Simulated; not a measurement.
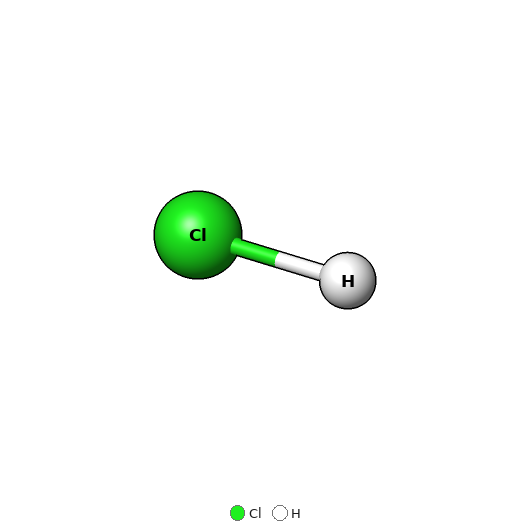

Sticks follow a distance rule. Harmonic vibrations computed with RKS PBE0-D4/def2-TZVP at a stationary point of the same level.

### Minimum or transition state?

A minimum: no imaginary frequency, and the lowest mode lies at 2999 cm⁻¹.

### List the wavenumbers.

1 modes: 2999 cm⁻¹.

Timing: the PBE0-D4/def2-TZVP vibrational analysis behind this (2 atoms in its input) took 4.1 s of wall time on 4 threads of Intel Xeon at 2.5 GHz. The host was shared, and the program was a development build.
